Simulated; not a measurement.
A series of calculations on CH$_{4}$AlCl

### Relaxation

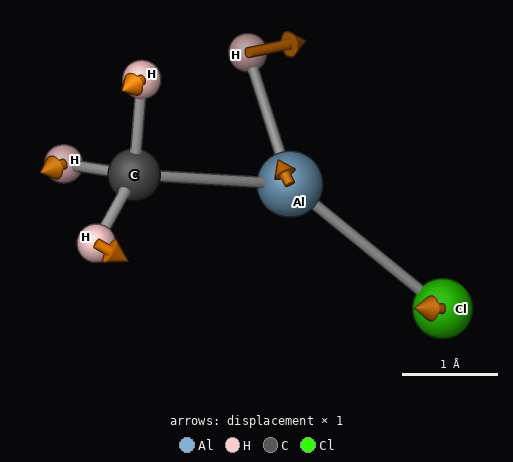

This is a relaxation of CH$_{4}$AlCl. The starting structure is drawn; orange arrows show the displacements, at their true length. The two geometries are superimposed by the best rigid fit.

The picture is a ball-and-stick view, seen from a free direction.

The run was meant to prepare an end point of a later path (reaction) calculation, from a guessed geometry; whether the relaxed structure still is that end point isn't judged here.

Theory: RKS PBE/def2-SVP.

Input
```yaml
crystal:
  periodic: [false, false, false]
  atoms:
    - { symbol: Al, position_ang: [0.166607, -0.011493, 0.251549] }
    - { symbol: H, position_ang: [0.532269, -0.347708, 1.725378] }
    - { symbol: C, position_ang: [2.088734, 0.079685, -0.011563] }
    - { symbol: H, position_ang: [2.377031, -0.942278, 0.323682] }
    - { symbol: H, position_ang: [2.652984, 0.325577, -0.93323] }
    - { symbol: H, position_ang: [2.405934, 0.764082, 0.803815] }
    - { symbol: Cl, position_ang: [-1.631359, 0.132034, -0.839032] }
basis:
  gaussian: { orbitals: def2-SVP }
hamiltonian:
  xc: pbe
relax:
  f_tol: 0.03
  max_steps: 50
output:
  orbitals: {}
```

Run as
```bash
dft run input.yaml --threads 1 --pin off --max-ram 2048MiB --backend cpu --events-out ev --progress --plain --runs-dir out
```

**Atoms of which element are displaced furthest, and by how much?**

Hydrogen: up to 0.80 Å, against 0.39 Å for chlorine.

**Describe the change and its energy.**

The largest move after the best rigid fit is that of H2, 0.80 Å. Largest moves by element: H 0.80 Å, Cl 0.39 Å, Al 0.31 Å, C 0.07 Å. Near-neighbour distances that change, for instance: Al1–H2 1.555 → 1.595 Å, Al1–Cl7 2.108 → 2.128 Å, Al1–C3 1.942 → 1.954 Å. Among the angles between lasting bonds that change: H2–Al1–C3 84.6° → 124.7°, C3–Al1–Cl7 140.4° → 119.6°, H2–Al1–Cl7 134.9° → 115.7°. After 7 geometry steps the energy has fallen by 69.4 kJ/mol. The largest force component goes from 1.3 to 0.019 eV/Å. Cost: 29 s on 1 thread of Intel(R) Xeon(R) Processor @ 2.50GHz (Skylake/Cascade Lake) (shared host), peak memory 0.14 GiB.

### Relaxation

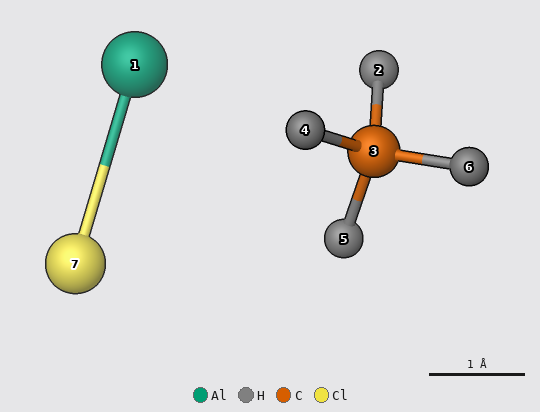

This is the input geometry for a relaxation of CH₄AlCl. Style: ball-and-stick. Shown at a tilt.

The run was meant to prepare an end point of a later path (reaction) calculation, from a guessed geometry; whether the relaxed structure still is that end point isn't judged here.

Method: RKS PBE/def2-SVP.

Input file:
```yaml
crystal:
  periodic: [false, false, false]
  atoms:
    - { symbol: Al, position_ang: [-1.006712, -0.419358, 0.579508] }
    - { symbol: H, position_ang: [1.553234, 0.237684, 1.381729] }
    - { symbol: C, position_ang: [2.13039, 0.056098, 0.452459] }
    - { symbol: H, position_ang: [2.078747, -1.018404, 0.185608] }
    - { symbol: H, position_ang: [1.726515, 0.665251, -0.379717] }
    - { symbol: H, position_ang: [3.188905, 0.331769, 0.632075] }
    - { symbol: Cl, position_ang: [-1.078881, 0.14686, -1.53106] }
basis:
  gaussian: { orbitals: def2-SVP }
hamiltonian:
  xc: pbe
relax:
  f_tol: 0.03
  max_steps: 50
```

Launched with:
```bash
dft run input.yaml --threads 1 --pin off --max-ram 2048MiB --backend cpu --events-out ev --progress --plain --runs-dir out
```

Q: What does the optimiser find from here?

A: Over 8 geometry steps the energy falls by 1.35 kcal/mol. Largest force component: 0.2 eV/Å at the start, 0.03 eV/Å at the end. The atom that moves furthest after the best rigid fit is Al1 (0.67 Å). By element the largest moves are Al 0.67 Å, H 0.57 Å, Cl 0.31 Å, C 0.19 Å. Some distances before and after: Al1–Cl7 2.186 → 2.170 Å. The run took 33 s on 1 thread of Intel(R) Xeon(R) Processor @ 2.50GHz (Skylake/Cascade Lake), with other jobs on the host, peak memory 0.14 GiB.

Final geometry:

```xyz
7

Al   -1.6503   -0.3956    0.4009
H     1.7923    0.1510    1.4724
C     2.3015    0.0021    0.5007
H     2.6016   -1.0589    0.4030
H     1.6187    0.2726   -0.3280
H     3.2019    0.6451    0.4603
Cl   -1.2736    0.3836   -1.5887
```

After the run, drawn alike:

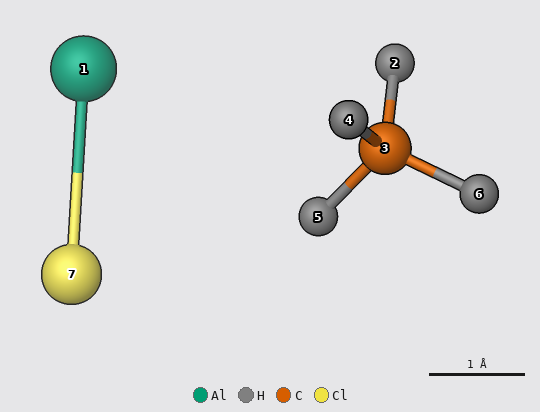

Limits of the set-up: the start holds two separate molecules, 2.8 Å apart at their closest, whose relative position is a soft coordinate and is computed without a dispersion correction.

### Path

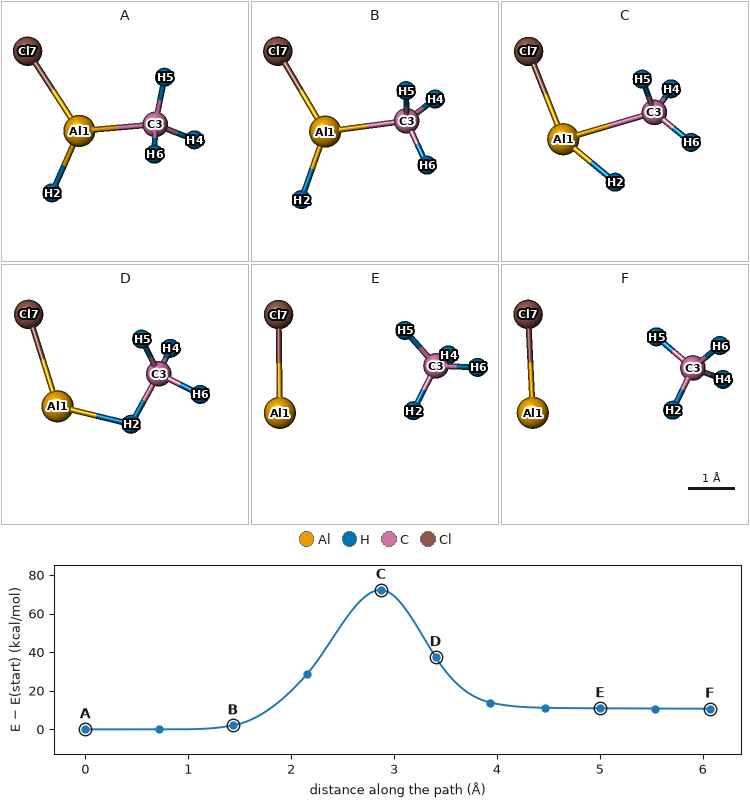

A search for the minimum-energy path of CH₄AlCl by the nudged elastic band. Images are numbered from 0 (start) to 10 (end). Frames A to F are images 0, 2, 4, 5, 8, 10. The picture is a ball-and-stick view, seen at a tilt.

Computed with RKS PBE/def2-SVP. Run with 9 movable images; climbing image; force threshold 0.03 eV/Å; iteration limit 60; starting path through a guess of the saddle point.

Question: Read off the barrier and say what moves.

Answer: Breaking: Al1–C3 (1.95 → 2.21 at the top → 3.97 Å), Al1–H2 (1.60 → 1.58 at the top → 3.65 Å). Forming: H2–C3 (3.15 → 1.77 at the top → 1.11 Å). The energy climbs by 72.3 kcal/mol to image 4 and then falls by 61.6 kcal/mol, so the end point sits at +10.7 kcal/mol. The band converged in 13 iterations, with a climbing image at the top. At the top, the vibrational analysis gives one imaginary mode (1267i cm⁻¹), as a transition state must have.
